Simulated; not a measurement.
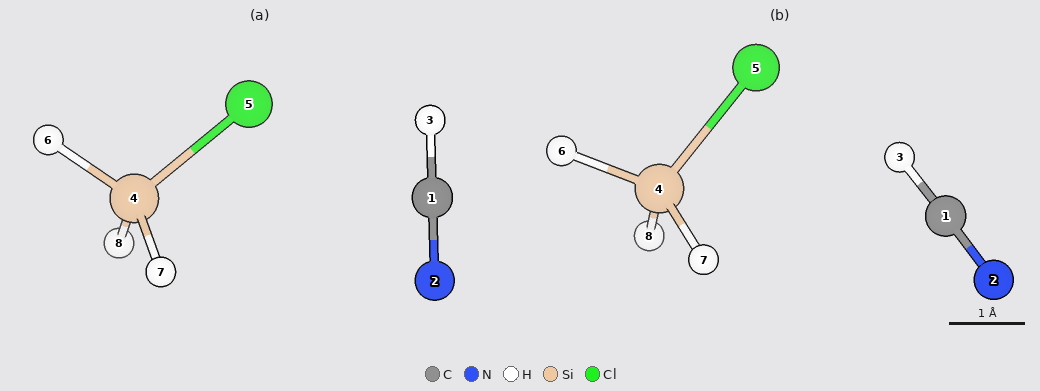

The structure of CH$_{4}$ClNSi (coarse preliminary run) before (left) and after (right) a relaxation, at one scale.

A ball-and-stick model, seen at a tilt.

Method: RKS PBE-D4/def2-SVP.

Input
```yaml
crystal:
  periodic: [false, false, false]
  atoms:
    - {symbol: C, position_ang: [-0.128200, -0.023500, -2.592100]}
    - {symbol: N, position_ang: [-0.980600, -0.773900, -2.532000]}
    - {symbol: H, position_ang: [0.661300, 0.678400, -2.647000]}
    - {symbol: Si, position_ang: [0.071900, -0.079200, 1.651800]}
    - {symbol: Cl, position_ang: [0.309900, 1.336000, 0.240500]}
    - {symbol: H, position_ang: [1.202300, 0.037700, 2.570800]}
    - {symbol: H, position_ang: [0.048300, -1.370400, 0.978800]}
    - {symbol: H, position_ang: [-1.184900, 0.194900, 2.329300]}
basis:
  gaussian: {orbitals: def2-SVP}
hamiltonian: {xc: pbe, dispersion: d4}
relax: {f_tol: 0.03, max_steps: 250}
```

Launched with:
```bash
dft run in.yaml --threads 4 --pin off --events-out ev --progress --plain --max-ram 9574MiB
```

Describe what moved and what it gained.

H3 moves most after the best rigid fit: 1.05 Å. By element the largest moves are H 1.05 Å, N 0.78 Å, Cl 0.52 Å, C 0.27 Å, Si 0.15 Å. Some distances before and after: Si4–Cl5 2.013 → 2.099 Å, Si4–H8 1.454 → 1.498 Å, Si4–H6 1.462 → 1.498 Å, C1–H3 1.058 → 1.093 Å. The energy falls by 6.13 kcal/mol in 10 geometry steps. The largest force component goes from 2.9 to 0.019 eV/Å.

Limits of the set-up: the start holds two separate molecules, 3.0 Å apart at their closest, whose relative position is a soft coordinate.

The run behind this (8 atoms in its input) took 8.5 s on 4 threads of Arm Neoverse V2. The host was shared with other jobs. The program was a development build.
